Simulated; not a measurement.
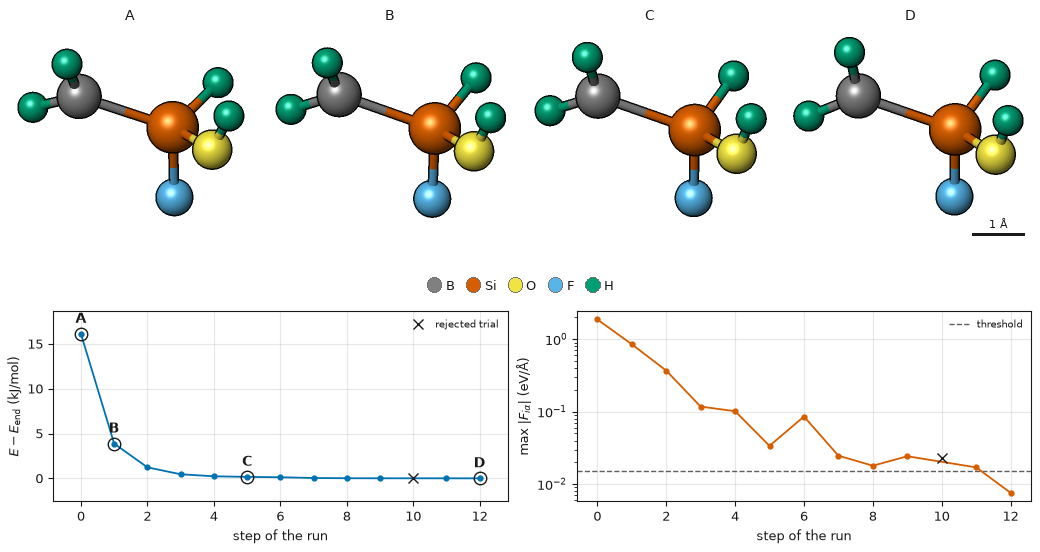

Frames of a relaxation of BSiH₄OF, marked on the history of the run. A ball-and-stick model, seen from a free direction.

The run was meant to prepare an end point of a later path (torsion) calculation, from a guessed geometry; whether the relaxed structure still is that end point isn't judged here.

Level of theory: RKS BHLYP-D4/6-31G*.

Input
```yaml
crystal:
  periodic: [false, false, false]
  atoms:
    - { symbol: B, position_ang: [-0.91235, 1.18045, -0.17999] }
    - { symbol: Si, position_ang: [0.44316, -0.21728, -0.16217] }
    - { symbol: O, position_ang: [0.27094, -1.12247, 1.17992] }
    - { symbol: F, position_ang: [0.28309, -1.28311, -1.38871] }
    - { symbol: H, position_ang: [-1.39748, 1.54134, -1.18094] }
    - { symbol: H, position_ang: [-1.24329, 1.72803, 0.79664] }
    - { symbol: H, position_ang: [1.85725, 0.14357, -0.33938] }
    - { symbol: H, position_ang: [0.5369, -0.80505, 2.03995] }
basis:
  gaussian: { orbitals: "6-31G*" }
hamiltonian:
  xc: { name: BHLYP }
  dispersion: d4
relax:
  f_tol: 0.015
  max_steps: 40
output:
  orbitals: {}
```

Run as
```bash
dft run input.yaml --threads 1 --pin off --max-ram 2048MiB --backend cpu --events-out ev --progress --plain --runs-dir out
```

Question: What happens along the run?

Answer: After 11 accepted moves (12 points after the start) the energy has fallen by 16.1 kJ/mol. Largest force component: 1.9 eV/Å at the start, 0.0076 eV/Å at the end. The line search rejected the trial step at point 10 of the run, counted from 0. H6 moves most after the best rigid fit: 0.29 Å. Largest moves by element: H 0.29 Å, O 0.12 Å, Si 0.06 Å, B 0.04 Å, F 0.02 Å. Some distances before and after: B1–Si2 1.947 → 2.013 Å, Si2–F4 1.633 → 1.596 Å, Si2–O3 1.628 → 1.645 Å, B1–H5 1.169 → 1.187 Å. Among the angles between lasting bonds that change: B1–Si2–H7 119.5° → 110.4°, F4–Si2–H7 99.4° → 107.3°, Si2–O3–H8 121.9° → 118.8°. From step 0 to 1: H7 moves most (0.10 Å), energy −12.2 kJ/mol. From step 1 to 5: H6 moves most (0.13 Å), energy −3.71 kJ/mol. From step 5 to 12: H5 moves most (0.15 Å), energy −0.16 kJ/mol.

```csv
step,"E − E(0), kJ/mol","largest force component, eV/Å",note
0,0.00,1.8799,
1,-12.25,0.8542,
2,-14.89,0.3697,
3,-15.66,0.1176,
4,-15.89,0.1017,
5,-15.96,0.0338,
6,-16.00,0.0858,
7,-16.08,0.0247,
8,-16.11,0.0179,
9,-16.11,0.0243,
10,-16.11,0.0232,rejected
11,-16.12,0.0170,
12,-16.12,0.0076,
```

Timing: the BHLYP-D4/6-31G* relaxation behind this (8 atoms in its input) took 66 s of wall time on one thread of Arm Neoverse N1, with a peak memory of 0.16 GiB. The host was shared, and the program was a development build.
